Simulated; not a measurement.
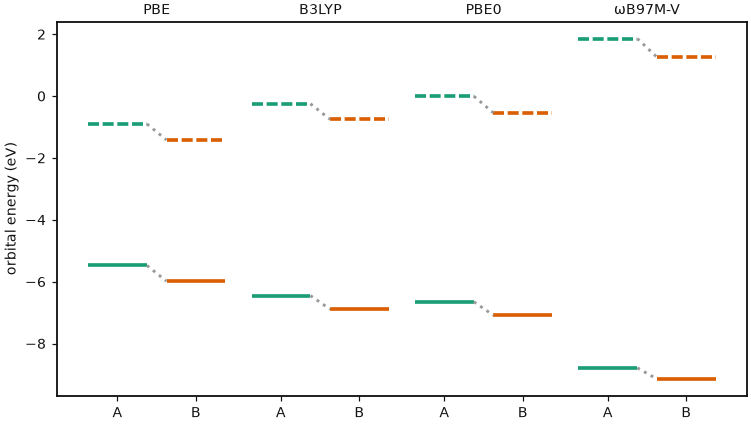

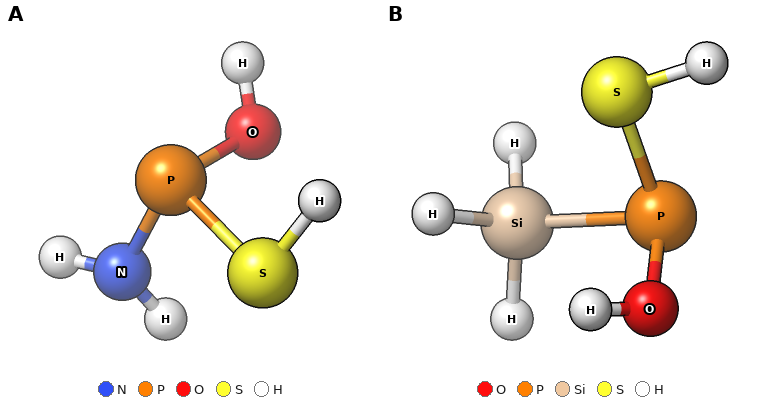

One change: A, PNH₄SO (SMILES NP(O)S, trivalent P–OH tautomer), becomes B, SiPH₅SO (SMILES OP([SiH3])S, trivalent P–OH tautomer). NH₂ on P is replaced by SiH₃. HOMO (solid) and LUMO (dashed) computed in def2-TZVPP at PBE0-D4/def2-TZVP geometries, both minima by their frequencies, gas phase. Empty levels above zero depend strongly on the basis.

What does the change do to HOMO and LUMO?

PBE: the HOMO falls by 0.51 eV, the LUMO falls by 0.52 eV, and the separation goes from 4.58 to 4.57 eV. B3LYP: the HOMO falls by 0.44 eV, the LUMO falls by 0.50 eV, and the separation goes from 6.20 to 6.14 eV. PBE0: the HOMO falls by 0.44 eV, the LUMO falls by 0.54 eV, and the separation goes from 6.65 to 6.55 eV. ωB97M-V: the HOMO falls by 0.36 eV, the LUMO falls by 0.60 eV, and the separation goes from 10.65 to 10.41 eV.

Do the functionals agree on the effect?

They agree on the direction for both levels; the HOMO shift lies between −0.51 and −0.36 eV and the LUMO shift between −0.60 and −0.50 eV, while the separations themselves differ by up to 6.1 eV between functionals.
